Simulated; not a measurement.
# Neighbours in PN, shell by shell

PN in the tetragonal space group P4/nmm, with a = 3.388 Å and c = 3.778 Å. The picture shows the structure after relaxing cell and atoms with PBEsol.

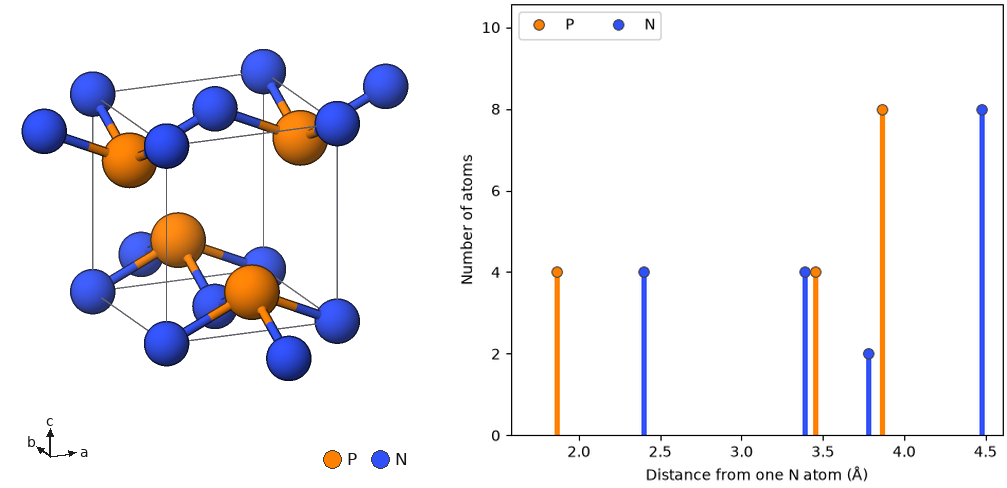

Counting outward from one N, the atoms come in shells: 4 P at 1.86 Å, 4 N at 2.40 Å, 4 N at 3.39 Å and 4 P at 3.45 Å. A pair distribution function has its peaks at these distances, each broadened by the atoms' motion. The nearest other N atoms lie 2.40 Å away, 1.29 times as far as the first shell.

| distance (Å) | element | atoms |
| --- | --- | --- |
| 1.861 | P | 4 |
| 2.396 | N | 4 |
| 3.388 | N | 4 |
| 3.452 | P | 4 |
| 3.778 | N | 2 |
| 3.866 | P | 8 |
| 4.474 | N | 8 |

This arrangement was built for the calculation; it isn't taken from a measured crystal.

Cost of the run (cell relaxation, PBEsol, PN, 4 atoms, k-mesh 12×12×12, cutoff 420 eV): 30 s of wall time on 4 threads of Arm Neoverse V1, shared host.
